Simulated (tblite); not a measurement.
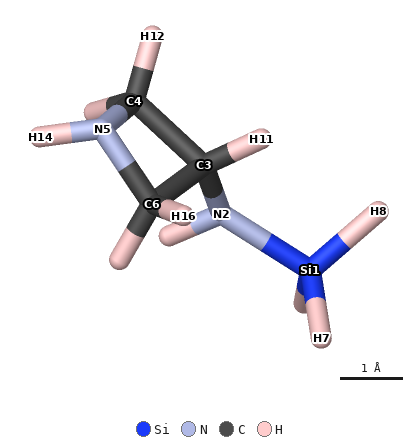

*The input geometry (stick view, seen at a tilt; atoms are numbered from 1 in the order of the input).*

C3H10N2Si: nudged elastic band

C3H10N2Si, computed with GFN2-xTB climbing-image nudged elastic band, gas phase (tblite 0.8.0).

### Input file
```
{"job": {"xc": "GFN2-xTB", "basis": "xTB", "kind": "neb"}, "charge": 0, "multiplicity": 1}
Si     2.522041    -0.177639    -0.009296
N      0.947913     0.307336    -0.506823
C     -0.194151     0.267250     0.346542
C     -1.432904     1.070575    -0.094047
N     -2.275126    -0.082672     0.230734
C     -1.115980    -0.973869     0.306026
H      2.657290    -1.604011     0.327570
H      2.829420     0.618910     1.177287
H      3.364835     0.142315    -1.158543
H      0.695133     0.166421    -1.474460
H      0.122282     0.508903     1.360452
H     -1.682509     1.958285     0.489066
H     -1.394517     1.336944    -1.157291
H     -2.984431    -0.326101    -0.451258
H     -0.939045    -1.587910    -0.585818
H     -1.127852    -1.615794     1.188447
```

The first line tells a small driver script what to run in tblite; the rest is the geometry in Å.

Launched with:
```bash
OMP_NUM_THREADS=1 python <driver script> task.json out
```

### Log
```
image   E - E0 / eV
  0       0.0000
  1       0.0979
  2       0.2505
  3       0.1314
  4       0.0037
  5       0.0017
  6       0.0012
```

### Summary

| quantity | value |
| --- | --- |
| outcome | converged |
| forward barrier | 0.250 eV |
| hardware | 1 CPU thread, shared host |
| wall time | 1.1 s |
| peak memory | 0.19 GiB |

Hardware: one thread of Arm Neoverse V2. The machine was shared with other jobs.
